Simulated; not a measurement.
# Run report: BH2ClF2, geometry relaxation

BH2ClF2, computed with RKS B3LYP-D4/6-31G*.

The input holds or restrains some coordinates. It belongs to a series of runs on one base structure; here: pulled along the bonds that form and break, towards end A. Figures and captions count atoms from 1; the log counts them from 0 in places.

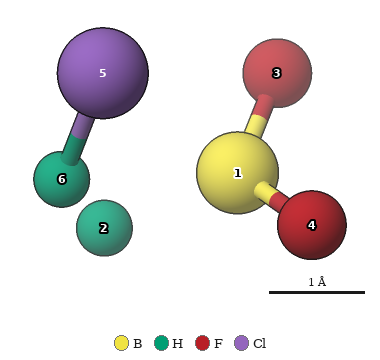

Fig. 1: The structure as given in the input (ball-and-stick view, seen at a tilt; atoms are numbered from 1 in the order of the input).

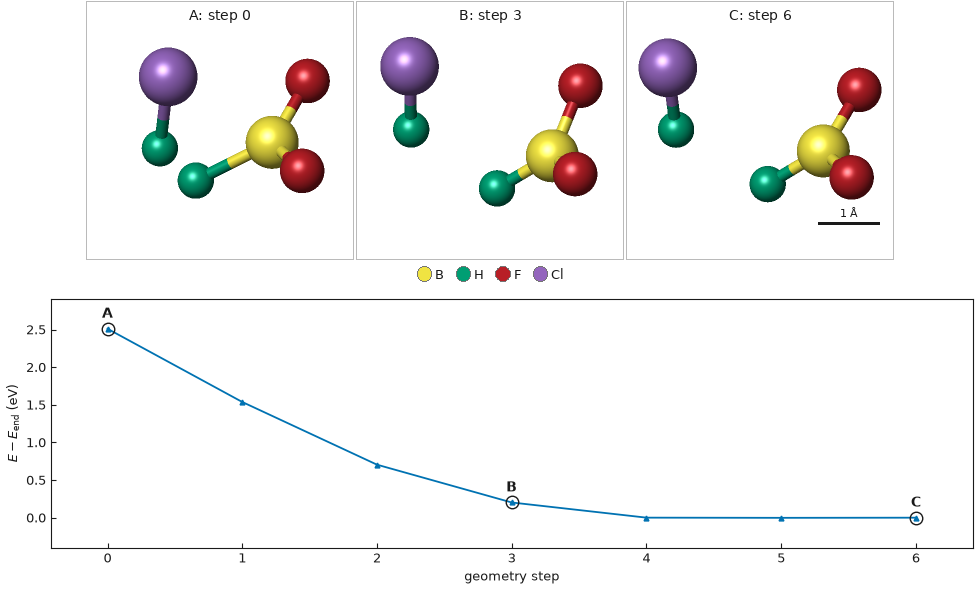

Fig. 2: Frames of the restrained relaxation (ball-and-stick view, seen on its broad side) above the curves, on which the letters mark them (the first geometry is step 0 here and step 1 in the log).

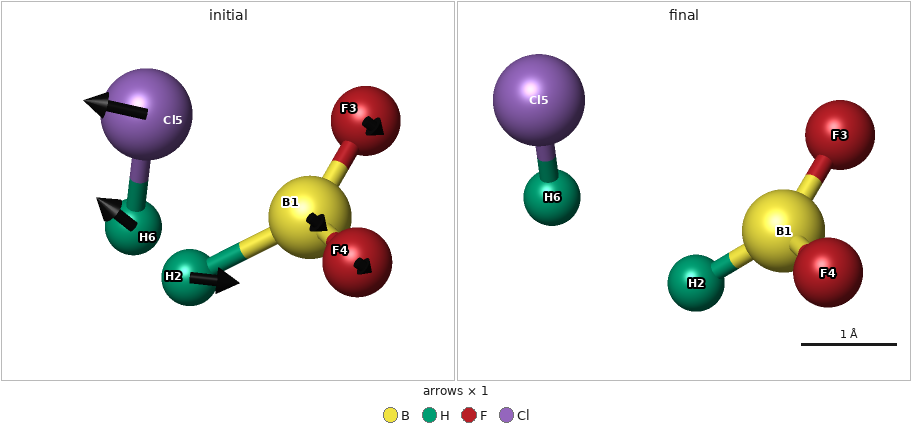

Fig. 3: Before (left) and after (right) the restrained relaxation, at one scale (ball-and-stick view, seen on its broad side). The black arrows give the displacements, at true length. Cl5 moves most after the best rigid fit: 0.69 Å. Largest moves by element: Cl 0.69 Å, H 0.55 Å, F 0.27 Å, B 0.26 Å. Distances before and after: B1–H2 1.540 → 1.192 Å, Cl5–H6 1.527 → 1.334 Å. New bonds form: B1–H2 (1.54 → 1.19 Å). After 6 geometry steps the energy has fallen by 2.510 eV. The largest force component goes from 3.5 to 1.2 eV/Å. (Atoms are counted from 1 in the order of the input.)

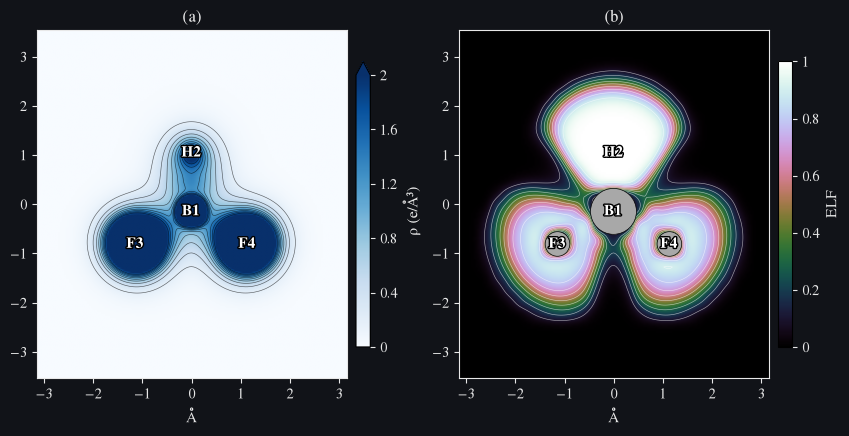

Fig. 4: (a) electron density; (b) electron localisation function on the plane of atoms H2, B1 and F3. Grey discs, where drawn, cover atomic cores. Atoms in the plane: B, H and F.

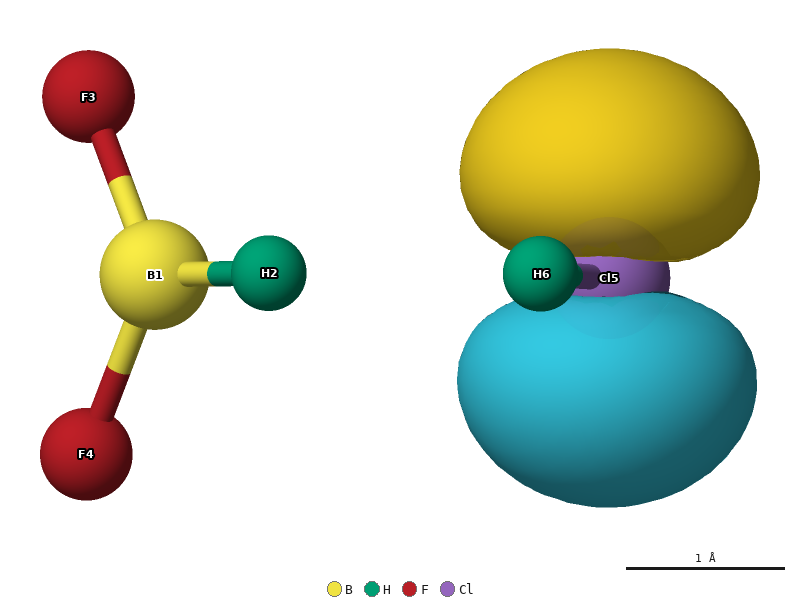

Fig. 5: The HOMO at ±0.2 Å⁻³ᐟ² (yellow and cyan are the two phases), seen face on. Its energy is −9.24 eV.

The input and output of the run follow.

**The input**
```yaml
crystal:
  periodic: [false, false, false]
  atoms:
    - { symbol: B, position_ang: [0.0, 0.0, 0.0] }
    - { symbol: H, position_ang: [0.0, 0.0, 1.54] }
    - { symbol: F, position_ang: [1.1431, 0.0, -0.66] }
    - { symbol: F, position_ang: [-1.1431, 0.0, -0.66] }
    - { symbol: Cl, position_ang: [0.0903, -2.0478, 0.6811] }
    - { symbol: H, position_ang: [0.0386, -0.8759, 1.6586] }
basis:
  gaussian: { orbitals: "6-31G*" }
hamiltonian:
  xc: b3lyp
  dispersion: d4
relax:
  f_tol: 0.15
  max_steps: 25
  restrain:
    - { distance: [0, 4], at: 3.06, k: 30.0 }
    - { distance: [5, 1], at: 1.86, k: 30.0 }
    - { distance: [0, 1], at: 1.19, k: 30.0 }
    - { distance: [5, 4], at: 1.37, k: 30.0 }
output:
  orbitals: {}
```

Launched with:
```bash
dft run input.yaml --threads 1 --pin off --max-ram 2048MiB --backend cpu --events-out ev --progress --plain --runs-dir out
```

**Output**
```
The last accepted step is kept in [file] (removed where the run ends without a failure and the disk answers)
Engine: dft, x86_64-unknown-linux-gnu
Functional definition: B3LYP
  parameter a0 = 0.2
  parameter ax = 0.72
  parameter ac = 0.81
  exchange = (1 - a0 - ax)*slater_x + ax*b88_x + a0*exact_x
  correlation = (1 - ac)*vwn_rpa_c + ac*lyp_c
692 factors; integrals over basis functions are off by at most 5.8e-4 eV
mean field evaluation 1: about -18663.3121 eV, gradient 3.6e1 eV
mean field evaluation 2: about -18660.0703 eV, gradient 5.9e1 eV
mean field evaluation 4: about -18665.4395 eV, gradient 7.3e-1 eV
mean field evaluation 8: about -18665.4561 eV, gradient 1.1e-2 eV
mean field -18665.45612014 eV, -685.9428605146 hartree, gradient 1.3e-5 eV, S^2 0.000000; 0 other end points of the search recorded, 0 dependent functions left out
the calculation of the forces begins
reference -18665.45629376 eV, -685.9428668949 hartree; 21, 21 occupied and 47, 47 virtual orbitals, 692 factors
relax step   1: F+E_penalty+E_count = -18665.61252200 eV  Δ(F+E_penalty+E_count) = +0.000e0 eV  max|allowed force component| = 3.530e0 eV/Å  E_restraint = 28.62444092 eV  max|allowed force component, restraints' pulls added| = 3.390e1 eV/Å  Δτ_max = 0.0000 Å  (25 SCF iters, accepted)
  distance B 0 - Cl 4 = 2.1600 Å
  distance H 5 - H 1 = 0.8847 Å
  distance B 0 - H 1 = 1.5400 Å
  distance H 5 - Cl 4 = 1.5269 Å
these checks for a lower state are left out or cut short: starts, cluster_reference, orbital_swaps, neighbouring_geometries, increment
692 factors; integrals over basis functions are off by at most 6.7e-4 eV
mean field evaluation 16: about -18665.3169 eV, gradient 1.3e1 eV
mean field -18666.42899354 eV, -685.9786129525 hartree, gradient 6.9e-5 eV, S^2 0.000000; 0 other end points of the search recorded, 0 dependent functions left out
the calculation of the forces begins
reference -18666.42917017 eV, -685.9786194435 hartree; 21, 21 occupied and 47, 47 virtual orbitals, 692 factors
relax step   2: F+E_penalty+E_count = -18666.58541462 eV  Δ(F+E_penalty+E_count) = -9.729e-1 eV  max|allowed force component| = 2.532e0 eV/Å  E_restraint = 12.75477266 eV  max|allowed force component, restraints' pulls added| = 2.337e1 eV/Å  Δτ_max = 0.1950 Å  (30 SCF iters, accepted)
  distance B 0 - Cl 4 = 2.4407 Å
  distance H 5 - H 1 = 1.2297 Å
  distance B 0 - H 1 = 1.4314 Å
  distance H 5 - Cl 4 = 1.4765 Å
these checks for a lower state are left out or cut short: starts, cluster_reference, orbital_swaps, neighbouring_geometries, increment
692 factors; integrals over basis functions are off by at most 5.1e-4 eV
mean field -18667.27541755 eV, -686.0097184612 hartree, gradient 8.8e-5 eV, S^2 0.000000; 0 other end points of the search recorded, 0 dependent functions left out
the calculation of the forces begins
reference -18667.27559558 eV, -686.0097250036 hartree; 21, 21 occupied and 47, 47 virtual orbitals, 692 factors
relax step   3: F+E_penalty+E_count = -18667.41856702 eV  Δ(F+E_penalty+E_count) = -8.332e-1 eV  max|allowed force component| = 2.276e0 eV/Å  E_restraint = 2.85304369 eV  max|allowed force component, restraints' pulls added| = 1.029e1 eV/Å  Δτ_max = 0.1950 Å  (29 SCF iters, accepted)
  distance B 0 - Cl 4 = 2.7331 Å
  distance H 5 - H 1 = 1.5869 Å
  distance B 0 - H 1 = 1.2829 Å
  distance H 5 - Cl 4 = 1.3829 Å
these checks for a lower state are left out or cut short: starts, cluster_reference, orbital_swaps, neighbouring_geometries, increment
692 factors; integrals over basis functions are off by at most 4.9e-4 eV
mean field evaluation 32: about -18667.7886 eV, gradient 1.9e-4 eV
mean field -18667.78860982 eV, -686.0285779292 hartree, gradient 2.6e-5 eV, S^2 0.000000; 0 other end points of the search recorded, 0 dependent functions left out
the calculation of the forces begins
reference -18667.78879121 eV, -686.0285845954 hartree; 21, 21 occupied and 47, 47 virtual orbitals, 692 factors
relax step   4: F+E_penalty+E_count = -18667.92090924 eV  Δ(F+E_penalty+E_count) = -5.023e-1 eV  max|allowed force component| = 1.881e0 eV/Å  E_restraint = 0.16344114 eV  max|allowed force component, restraints' pulls added| = 2.910e0 eV/Å  Δτ_max = 0.1944 Å  (28 SCF iters, accepted)
  distance B 0 - Cl 4 = 2.9620 Å
  distance H 5 - H 1 = 1.8497 Å
  distance B 0 - H 1 = 1.1774 Å
  distance H 5 - Cl 4 = 1.3380 Å
these checks for a lower state are left out or cut short: starts, cluster_reference, orbital_swaps, neighbouring_geometries, increment
692 factors; integrals over basis functions are off by at most 5.8e-4 eV
mean field -18667.99824206 eV, -686.0362817720 hartree, gradient 1.0e-5 eV, S^2 0.000000; 0 other end points of the search recorded, 0 dependent functions left out
the calculation of the forces begins
reference -18667.99842347 eV, -686.0362884389 hartree; 21, 21 occupied and 47, 47 virtual orbitals, 692 factors
relax step   5: F+E_penalty+E_count = -18668.12250214 eV  Δ(F+E_penalty+E_count) = -2.016e-1 eV  max|allowed force component| = 1.087e0 eV/Å  E_restraint = 0.02641851 eV  max|allowed force component, restraints' pulls added| = 2.256e-1 eV/Å  Δτ_max = 0.1850 Å  (33 SCF iters, accepted)
  distance B 0 - Cl 4 = 3.0648 Å
  distance H 5 - H 1 = 1.8672 Å
  distance B 0 - H 1 = 1.1937 Å
  distance H 5 - Cl 4 = 1.3291 Å
these checks for a lower state are left out or cut short: starts, cluster_reference, orbital_swaps, neighbouring_geometries, increment
692 factors; integrals over basis functions are off by at most 5.6e-4 eV
mean field -18668.00078868 eV, -686.0363753585 hartree, gradient 9.9e-6 eV, S^2 0.000000; 0 other end points of the search recorded, 0 dependent functions left out
the calculation of the forces begins
reference -18668.00097013 eV, -686.0363820268 hartree; 21, 21 occupied and 47, 47 virtual orbitals, 692 factors
relax step   6: F+E_penalty+E_count = -18668.12489420 eV  Δ(F+E_penalty+E_count) = -2.392e-3 eV  max|allowed force component| = 1.110e0 eV/Å  E_restraint = 0.02508878 eV  max|allowed force component, restraints' pulls added| = 1.545e-1 eV/Å  Δτ_max = 0.0296 Å  (27 SCF iters, accepted)
  distance B 0 - Cl 4 = 3.0659 Å
  distance H 5 - H 1 = 1.8673 Å
  distance B 0 - H 1 = 1.1927 Å
  distance H 5 - Cl 4 = 1.3303 Å
these checks for a lower state are left out or cut short: starts, cluster_reference, orbital_swaps, neighbouring_geometries, increment
692 factors; integrals over basis functions are off by at most 5.4e-4 eV
mean field -18667.99941983 eV, -686.0363250542 hartree, gradient 8.9e-5 eV, S^2 0.000000; 0 other end points of the search recorded, 0 dependent functions left out
the calculation of the forces begins
reference -18667.99960122 eV, -686.0363317204 hartree; 21, 21 occupied and 47, 47 virtual orbitals, 692 factors
relax step   7: F+E_penalty+E_count = -18668.12296655 eV  Δ(F+E_penalty+E_count) = +1.928e-3 eV  max|allowed force component| = 1.175e0 eV/Å  E_restraint = 0.02182440 eV  max|allowed force component, restraints' pulls added| = 6.234e-2 eV/Å  Δτ_max = 0.0496 Å  (25 SCF iters, accepted)
  distance B 0 - Cl 4 = 3.0667 Å
  distance H 5 - H 1 = 1.8694 Å
  distance B 0 - H 1 = 1.1924 Å
  distance H 5 - Cl 4 = 1.3337 Å
692 factors; integrals over basis functions are off by at most 5.4e-4 eV
mean field evaluation 64: about -18667.9994 eV, gradient 5.1e-3 eV
mean field -18667.99941983 eV, -686.0363250542 hartree, gradient 8.9e-5 eV, S^2 0.000000; 1 other end points of the search recorded, 0 dependent functions left out
the calculation of the forces begins
reference -18667.99960122 eV, -686.0363317204 hartree; 21, 21 occupied and 47, 47 virtual orbitals, 692 factors
Total energy: -18668.12314795 eV, -686.0408719787 hartree
Atom 0 at    -0.005432     0.260790    -0.036818 Å, force    -0.000464     0.186591    -0.114245 eV/Å
Atom 1 at    -0.002388     0.336730     1.153154 Å, force    -0.007314     0.210290    -0.023592 eV/Å
Atom 2 at     1.129437     0.280997    -0.705066 Å, force    -0.025650    -0.014325     0.006225 eV/Å
Atom 3 at    -1.145056     0.219828    -0.695579 Å, force     0.020834    -0.013348     0.003446 eV/Å
Atom 4 at     0.087194    -2.589608     1.090606 Å, force    -0.012584     0.806107     0.611684 eV/Å
Atom 5 at     0.065145    -1.432437     1.753403 Å, force     0.025178    -1.175314    -0.483518 eV/Å
Dipole moment:    -0.004058     0.234266     0.269660 e Å
```

**Trajectory as extended XYZ (Å, eV, eV/Å), 7 frames, from step=1 to step=7**
```
6
Properties=species:S:1:pos:R:3:forces:R:3 step=1 energy=-18665.61252
B     0.0000    0.0000    0.0000    0.0666  -2.5218   0.2762
H     0.0000    0.0000    1.5400   -0.1305   3.5305  -1.2691
F     1.1431    0.0000   -0.6600    0.1477   1.4257   0.5555
F    -1.1431    0.0000   -0.6600   -0.1015   1.1656   0.6921
Cl    0.0903   -2.0478    0.6811   -0.0478  -2.2812   0.2029
H     0.0386   -0.8759    1.6586    0.0655  -1.3189  -0.4577
6
Properties=species:S:1:pos:R:3:forces:R:3 step=2 energy=-18666.58542
B    -0.0034    0.1225    0.0143    0.1087  -1.1210   1.0423
H    -0.0072    0.1700    1.4448   -0.0336   1.5446  -2.5319
F     1.1414    0.0148   -0.6515   -0.3898   0.9926   0.6089
F    -1.1436    0.0126   -0.6519    0.2834   0.8447   0.5911
Cl    0.0959   -2.2033    0.7478   -0.0705  -0.0198   1.8235
H     0.0459   -1.0403    1.6562    0.1019  -2.2411  -1.5339
6
Properties=species:S:1:pos:R:3:forces:R:3 step=3 energy=-18667.41857
B    -0.0079    0.2807    0.0305    0.1795  -2.2761   0.0058
H    -0.0127    0.3135    1.3129   -0.0063   1.2594  -1.7966
F     1.1309    0.0238   -0.6399   -0.7602   1.2596   0.7271
F    -1.1365    0.0206   -0.6423    0.5593   1.1473   0.6329
Cl    0.1008   -2.3306    0.8301   -0.0622   0.6198   1.5796
H     0.0542   -1.2317    1.6683    0.0899  -2.0099  -1.1488
6
Properties=species:S:1:pos:R:3:forces:R:3 step=4 energy=-18667.92091
B    -0.0114    0.3271    0.0240    0.1761  -1.8812  -1.4847
H    -0.0134    0.4085    1.1986   -0.0163   0.8761   0.2682
F     1.1217    0.1025   -0.6494   -0.4481   0.8307   0.5258
F    -1.1339    0.0954   -0.6541    0.2732   0.7758   0.4439
Cl    0.1060   -2.4844    0.9488   -0.0419   0.6784   0.8501
H     0.0599   -1.3727    1.6919    0.0570  -1.2798  -0.6035
6
Properties=species:S:1:pos:R:3:forces:R:3 step=5 energy=-18668.12250
B    -0.0082    0.2515   -0.0229   -0.0016   0.3472   0.0451
H    -0.0107    0.3846    1.1634    0.0013   0.1051   0.0030
F     1.1334    0.2395   -0.6764   -0.0300  -0.0534  -0.0901
F    -1.1500    0.2107   -0.6744    0.0186  -0.0598  -0.1034
Cl    0.1007   -2.6013    1.0921   -0.0250   0.7476   0.4867
H     0.0637   -1.4088    1.6778    0.0367  -1.0867  -0.3414
6
Properties=species:S:1:pos:R:3:forces:R:3 step=6 energy=-18668.12489
B    -0.0071    0.2581   -0.0275   -0.0035   0.2200  -0.0276
H    -0.0073    0.3671    1.1602   -0.0035   0.1692   0.0015
F     1.1318    0.2528   -0.6868   -0.0252  -0.0168  -0.0535
F    -1.1479    0.2107   -0.6818    0.0200  -0.0199  -0.0590
Cl    0.0951   -2.5953    1.0893   -0.0199   0.7579   0.5303
H     0.0642   -1.4172    1.7062    0.0321  -1.1104  -0.3916
6
Properties=species:S:1:pos:R:3:forces:R:3 step=7 energy=-18668.12297
B    -0.0054    0.2608   -0.0368   -0.0005   0.1866  -0.1142
H    -0.0024    0.3367    1.1532   -0.0073   0.2103  -0.0236
F     1.1294    0.2810   -0.7051   -0.0256  -0.0143   0.0062
F    -1.1451    0.2198   -0.6956    0.0208  -0.0133   0.0034
Cl    0.0872   -2.5896    1.0906   -0.0126   0.8061   0.6117
H     0.0651   -1.4324    1.7534    0.0252  -1.1753  -0.4835
```

**Key numbers**

| quantity | value |
| --- | --- |
| outcome | converged under the restraints of the input |
| total energy | −18668.1231 eV |
| mean-field energy | −18667.9996 eV |
| largest force (length of the vector) at the end, held atoms and coordinates included | 1.271 eV/Å |
| hardware | 1 thread of Intel Xeon @ 2.90GHz (Ice Lake), 32 GiB of memory available, shared host |
| wall time | 14 s |
| peak memory | 0.15 GiB |
